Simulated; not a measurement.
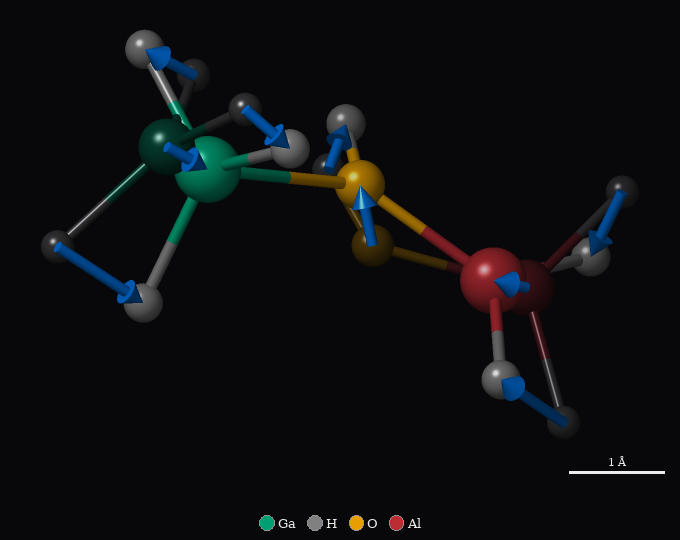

A relaxation of GaAlH$_{6}$O. The starting structure is drawn faded, the final one solid; blue arrows show the displacements, at their true length. The two geometries are superimposed by the best rigid fit.

A ball-and-stick model, seen at a tilt.

The run was meant to prepare an end point of a later path (reaction) calculation, from a guessed geometry; whether the relaxed structure still is that end point isn't judged here.

Computed with RHF/def2-SVP. Settings: no spin polarisation; force threshold 0.03 eV/Å; at most 50 steps.

Atoms of which element are displaced furthest, and by how much?

Hydrogen: up to 1.22 Å, against 0.66 Å for oxygen.

Describe the change and its energy.

The largest move after the best rigid fit is that of an H atom, 1.22 Å. By element the largest moves are H 1.22 Å, O 0.66 Å, Ga 0.56 Å, Al 0.45 Å. Among the contacts that change: Al–Ga 4.527 → 3.541 Å, Ga–O 2.980 → 2.164 Å, Al–O 1.701 → 1.741 Å, H–O 0.969 → 0.947 Å. New bonds form, among them: Ga–O (2.98 → 2.16 Å). Bond angles that change, for instance: Al–O–H 130.2° → 122.5°, O–Al–H 119.6° → 115.5°, H–Al–H 124.1° → 128.0°. After 19 geometry steps the energy has fallen by 12.6 kcal/mol. The largest force component goes from 1.2 to 0.027 eV/Å. The forces were under the threshold at step 11 (counted from 0), but the run went on from there.

Limits of the set-up: Hartree-Fock leaves out electron correlation.

Time and hardware: the run behind this (9 atoms in its input) took 47 s (wall time) on one thread of Arm Neoverse V1, with a peak memory of 0.18 GiB. Launch command: `dft run input.yaml --threads 1 --pin off --max-ram 2048MiB --backend cpu --events-out ev --progress --plain --runs-dir out`. The host was shared, and the program was a development build.
